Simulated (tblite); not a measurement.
Run report: Al4As4, geometry relaxation (part 2 of 2)

The same run, continued: Al4As4, SMILES [Al]1[As][Al][As][Al][As][Al][As]1; GFN2-xTB geometry optimisation, gas phase (tblite 0.8.0). 

Geometry of the input (Å):
```
Al -2.6158  -1.0923  2.2865
As -2.2810  1.3295  2.0532
Al -0.5447  2.7322  1.0391
As 1.5502  2.3055  -0.1931
Al 2.7745  0.3168  -0.8909
As 2.3956  -2.1180  -0.6569
Al 0.7036  -3.5320  0.3601
As -1.4107  -3.0774  1.5792
```

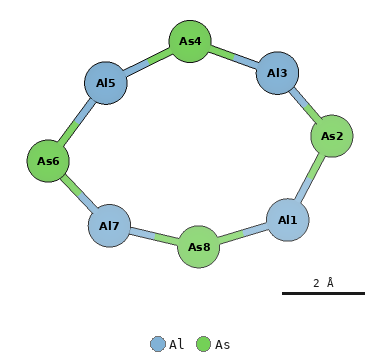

*The geometry at step 216 of the log (ball-and-stick view, seen at a tilt; atoms are numbered from 1 in the order of the input).*

**Trajectory as extended XYZ, continued**
```
8
Properties=species:S:1:pos:R:3:forces:R:3 step=108 energy=-366.11349
Al   -2.6674   -1.0882    2.3043    1.1410   0.2580  -0.6710
As   -2.0900    1.1927    1.9540   -0.3450   0.2310   0.2010
Al   -0.5529    2.7450    1.0323    0.2540  -1.2850  -0.1400
As    1.4146    2.0610   -0.1011    0.2500   0.2870  -0.1480
Al    2.8556    0.3403   -0.9493   -1.1560  -0.3330   0.6850
As    2.1396   -1.9094   -0.4975    0.2070  -0.1980  -0.1250
Al    0.7101   -3.6645    0.3457   -0.2640   1.3850   0.1450
As   -1.2380   -2.8125    1.4888   -0.0870  -0.3460   0.0530
8
Properties=species:S:1:pos:R:3:forces:R:3 step=120 energy=-366.10122
Al   -2.6696   -1.0891    2.3056    1.1480   0.2550  -0.6750
As   -2.0889    1.1916    1.9535   -0.3320   0.2280   0.1930
Al   -0.5539    2.7490    1.0327    0.2600  -1.2940  -0.1430
As    1.4144    2.0592   -0.1008    0.2340   0.2830  -0.1390
Al    2.8569    0.3397   -0.9502   -1.1590  -0.3300   0.6870
As    2.1395   -1.9096   -0.4975    0.2070  -0.1950  -0.1250
Al    0.7103   -3.6643    0.3456   -0.2620   1.3850   0.1440
As   -1.2369   -2.8123    1.4883   -0.0960  -0.3320   0.0580
8
Properties=species:S:1:pos:R:3:forces:R:3 step=132 energy=-366.09121
Al   -2.6714   -1.0890    2.3063    1.1520   0.2440  -0.6780
As   -2.0876    1.1907    1.9531   -0.3250   0.2270   0.1890
Al   -0.5550    2.7517    1.0330    0.2700  -1.2960  -0.1490
As    1.4142    2.0576   -0.1003    0.2210   0.2810  -0.1310
Al    2.8579    0.3397   -0.9511   -1.1610  -0.3320   0.6880
As    2.1395   -1.9097   -0.4973    0.2060  -0.1920  -0.1240
Al    0.7102   -3.6646    0.3454   -0.2610   1.3870   0.1440
As   -1.2361   -2.8121    1.4882   -0.1020  -0.3200   0.0610
8
Properties=species:S:1:pos:R:3:forces:R:3 step=144 energy=-366.08925
Al   -2.6720   -1.0888    2.3061    1.1590   0.2380  -0.6810
As   -2.0882    1.1910    1.9539   -0.3210   0.2300   0.1870
Al   -0.5558    2.7527    1.0330    0.2800  -1.3040  -0.1550
As    1.4153    2.0572   -0.1004    0.2060   0.2860  -0.1230
Al    2.8583    0.3397   -0.9518   -1.1610  -0.3370   0.6880
As    2.1395   -1.9102   -0.4968    0.2100  -0.1850  -0.1270
Al    0.7101   -3.6645    0.3448   -0.2610   1.3830   0.1440
As   -1.2354   -2.8129    1.4883   -0.1120  -0.3110   0.0670
8
Properties=species:S:1:pos:R:3:forces:R:3 step=156 energy=-366.09694
Al   -2.6711   -1.0883    2.3048    1.1670   0.2370  -0.6860
As   -2.0914    1.1931    1.9564   -0.3210   0.2360   0.1870
Al   -0.5561    2.7513    1.0327    0.2880  -1.3180  -0.1590
As    1.4178    2.0586   -0.1012    0.1930   0.2970  -0.1150
Al    2.8580    0.3394   -0.9524   -1.1610  -0.3410   0.6890
As    2.1394   -1.9109   -0.4960    0.2200  -0.1780  -0.1330
Al    0.7100   -3.6642    0.3441   -0.2630   1.3760   0.1460
As   -1.2348   -2.8147    1.4888   -0.1230  -0.3090   0.0730
8
Properties=species:S:1:pos:R:3:forces:R:3 step=168 energy=-366.12105
Al   -2.6676   -1.0879    2.3020    1.1680   0.2460  -0.6860
As   -2.0960    1.1962    1.9597   -0.3250   0.2460   0.1890
Al   -0.5555    2.7470    1.0317    0.2870  -1.3290  -0.1590
As    1.4207    2.0609   -0.1022    0.1880   0.3140  -0.1130
Al    2.8557    0.3383   -0.9517   -1.1530  -0.3380   0.6840
As    2.1392   -1.9118   -0.4953    0.2360  -0.1760  -0.1440
Al    0.7096   -3.6615    0.3435   -0.2630   1.3540   0.1470
As   -1.2343   -2.8170    1.4894   -0.1370  -0.3160   0.0810
8
Properties=species:S:1:pos:R:3:forces:R:3 step=180 energy=-366.16845
Al   -2.6603   -1.0869    2.2971    1.1430   0.2540  -0.6720
As   -2.0981    1.1979    1.9616   -0.3430   0.2600   0.1990
Al   -0.5539    2.7392    1.0302    0.2750  -1.3110  -0.1520
As    1.4216    2.0613   -0.1020    0.2010   0.3360  -0.1200
Al    2.8490    0.3355   -0.9484   -1.1230  -0.3210   0.6670
As    2.1394   -1.9120   -0.4949    0.2560  -0.1860  -0.1550
Al    0.7080   -3.6531    0.3437   -0.2570   1.3080   0.1430
As   -1.2338   -2.8176    1.4898   -0.1510  -0.3390   0.0890
8
Properties=species:S:1:pos:R:3:forces:R:3 step=192 energy=-366.22045
Al   -2.6519   -1.0843    2.2912    1.1150   0.2520  -0.6550
As   -2.1004    1.2000    1.9638   -0.3710   0.2780   0.2160
Al   -0.5525    2.7286    1.0286    0.2670  -1.2820  -0.1470
As    1.4225    2.0624   -0.1016    0.2210   0.3590  -0.1320
Al    2.8419    0.3335   -0.9450   -1.0910  -0.3070   0.6480
As    2.1397   -1.9119   -0.4944    0.2690  -0.2010  -0.1630
Al    0.7061   -3.6457    0.3439   -0.2480   1.2660   0.1390
As   -1.2338   -2.8184    1.4907   -0.1610  -0.3650   0.0950
8
Properties=species:S:1:pos:R:3:forces:R:3 step=204 energy=-366.64603
Al   -2.6741   -1.0411    2.3028    1.0120   0.2330  -0.5790
As   -2.1940    1.2800    2.0821   -0.3650   0.2780   0.1830
Al   -0.6020    2.6989    1.0363    0.2390  -1.1910  -0.1120
As    1.3777    1.9908   -0.0614    0.2560   0.3780  -0.1520
Al    2.7605    0.2693   -0.9385   -1.0980  -0.5020   0.6590
As    2.3860   -2.0911   -0.6860    0.1680  -0.1700  -0.1130
Al    0.7121   -3.5062    0.3190   -0.0770   1.3510   0.0380
As   -1.1945   -2.7364    1.5228   -0.1330  -0.3760   0.0760
8
Properties=species:S:1:pos:R:3:forces:R:3 step=216 energy=-369.00927
Al   -2.3003   -1.0011    2.4652    1.1310   1.0000  -0.7710
As   -2.0794    1.3076    2.8029   -0.8140   0.8640   0.5270
Al   -0.6813    2.3012    1.1810   -0.4190  -1.6770   0.4390
As    1.3145    1.9601    0.1184    1.0810   1.0860  -0.5600
Al    2.2265    0.1778   -1.0465   -1.1330  -1.4600   0.6410
As    2.3806   -2.2024   -1.4269    0.3480   0.0090  -0.1430
Al    0.7465   -3.0888    0.0769    0.5230   1.7780  -0.5670
As   -1.0341   -2.5851    1.4062   -0.7170  -1.6020   0.4330
8
Properties=species:S:1:pos:R:3:forces:R:3 step=228 energy=-371.66149
Al   -2.0593   -0.5905    2.4239    1.4040   0.4460  -0.3050
As   -1.1187    1.2144    3.6475   -0.9590   0.0560   0.0640
Al   -0.0147    1.6995    1.6621    0.2710  -0.7140   0.2390
As    1.8857    1.8112    0.3566    0.3080   0.1100  -0.7300
Al    1.8560   -0.1153   -1.0078   -0.5270  -0.0120   0.5860
As    1.7095   -2.2179   -2.0675    0.0720   0.0440  -0.1720
Al   -0.0712   -2.4791   -0.5724    0.3370   0.7480   0.1150
As   -1.6140   -2.4711    1.1296   -0.9060  -0.6780   0.2040
8
Properties=species:S:1:pos:R:3:forces:R:3 step=240 energy=-372.94332
Al   -1.4409   -0.5367    2.1728    0.0620  -0.1000  -0.0090
As   -0.7612    1.1006    3.7294   -0.0850  -0.1220  -0.1620
Al    0.7785    1.2336    1.9744   -0.0140  -0.1310  -0.1070
As    2.4362    1.5703    0.3729    0.0600  -0.0350  -0.0100
Al    1.5543   -0.2814   -0.7507    0.1240   0.4150   0.1310
As    0.9674   -1.9017   -2.3151   -0.0230  -0.2270  -0.0090
Al   -0.5789   -2.0443   -0.5610   -0.3650   0.0850   0.2090
As   -2.3790   -2.2981    0.9337    0.2410   0.1150  -0.0440
8
Properties=species:S:1:pos:R:3:forces:R:3 step=252 energy=-373.03425
Al   -1.4197   -0.6296    2.1265   -0.0450   0.0730   0.0090
As   -0.7152    1.0588    3.5796    0.0330   0.0080  -0.0130
Al    0.8116    1.2052    1.8149    0.0410  -0.0630   0.0220
As    2.5647    1.6512    0.3371   -0.0080   0.0310  -0.0150
Al    1.5874   -0.2138   -0.6740   -0.0120   0.0220   0.0070
As    0.9598   -2.0188   -2.0204    0.0020   0.0030   0.0320
Al   -0.7037   -1.9771   -0.3776   -0.0320  -0.0220   0.0040
As   -2.5689   -2.3125    0.9937    0.0220  -0.0530  -0.0460
8
Properties=species:S:1:pos:R:3:forces:R:3 step=264 energy=-373.04257
Al   -1.5967   -0.7130    2.5850    0.0200  -0.0140  -0.0170
As   -0.7845    0.8900    4.0795   -0.0150  -0.0200   0.0230
Al    0.7201    1.0937    2.3063    0.0210   0.0210  -0.0360
As    2.3961    1.6771    0.7800   -0.0380   0.0160   0.0510
Al    1.4663   -0.2511   -0.1509    0.0070  -0.0350  -0.0530
As    0.9233   -2.1210   -1.4429   -0.0070  -0.0100   0.0270
Al   -0.8197   -2.0637    0.1128    0.0070   0.0010  -0.0070
As   -2.7408   -2.3782    1.4060    0.0050   0.0410   0.0120
8
Properties=species:S:1:pos:R:3:forces:R:3 step=276 energy=-373.04552
Al   -1.5600   -0.6472    2.3784    0.0430  -0.0380  -0.0270
As   -0.6993    0.8915    3.9121    0.0090  -0.0270   0.0070
Al    0.7565    1.1469    2.1008   -0.0580   0.0580   0.0370
As    2.3456    1.8272    0.5271   -0.0080  -0.0190   0.0320
Al    1.5212   -0.1903   -0.3173    0.0330   0.0070  -0.1170
As    1.0600   -2.1071   -1.5735   -0.0060  -0.0060   0.0650
Al   -0.7368   -1.9862   -0.0816    0.0260  -0.0370  -0.0310
As   -2.7053   -2.2694    1.1407   -0.0380   0.0630   0.0340
8
Properties=species:S:1:pos:R:3:forces:R:3 step=288 energy=-373.11077
Al   -1.3349   -0.5578    1.8224   -0.0480   0.0400   0.0470
As   -0.2392    0.5892    3.5576    0.0290  -0.0480  -0.2340
Al    0.8074    1.2935    1.5743    0.0700  -0.0360  -0.0790
As    1.9862    2.2060   -0.2469   -0.1500  -0.2160   0.0520
Al    1.6295   -0.0325   -0.8795   -0.0390   0.0290   0.1180
As    1.4953   -2.2524   -1.6423   -0.1240   0.1620   0.1140
Al   -0.5733   -1.8616   -0.5923    0.0110   0.0160   0.0140
As   -2.7349   -1.7066    0.3273    0.2500   0.0530  -0.0320
8
Properties=species:S:1:pos:R:3:forces:R:3 step=300 energy=-373.15104
Al   -1.3284   -0.5479    1.7972    0.0010  -0.0020  -0.0040
As   -0.0070    0.3047    3.5315   -0.0140  -0.0190   0.0470
Al    0.8077    1.2349    1.5478    0.0200   0.0250  -0.0570
As    1.6631    2.2661   -0.3737   -0.0040  -0.0230   0.0080
Al    1.5880   -0.0331   -0.8173   -0.0020   0.0350   0.0090
As    1.6059   -2.3132   -1.3442   -0.0320  -0.0100   0.0050
Al   -0.5494   -1.8154   -0.5681    0.0330  -0.0060  -0.0040
As   -2.7433   -1.4185    0.1474   -0.0030   0.0000  -0.0050
8
Properties=species:S:1:pos:R:3:forces:R:3 step=303 energy=-373.15124
Al   -1.3255   -0.5501    1.7994    0.0000  -0.0010   0.0000
As   -0.0005    0.2988    3.5333   -0.0010   0.0000   0.0010
Al    0.8063    1.2356    1.5449    0.0020   0.0000  -0.0020
As    1.6578    2.2682   -0.3766   -0.0010  -0.0020   0.0000
Al    1.5842   -0.0300   -0.8196    0.0010   0.0030   0.0010
As    1.6039   -2.3117   -1.3445    0.0000  -0.0020  -0.0010
Al   -0.5476   -1.8159   -0.5650   -0.0010   0.0000   0.0010
As   -2.7420   -1.4173    0.1486    0.0010   0.0010   0.0000
```

**Key numbers**

- outcome: converged
- total energy: −373.1512 eV
- hardware: 1 CPU thread, shared host
- wall time: 20 s
- peak memory: 0.18 GiB

Hardware used: one thread of Intel Xeon 6975P-C. The machine was shared with other jobs.
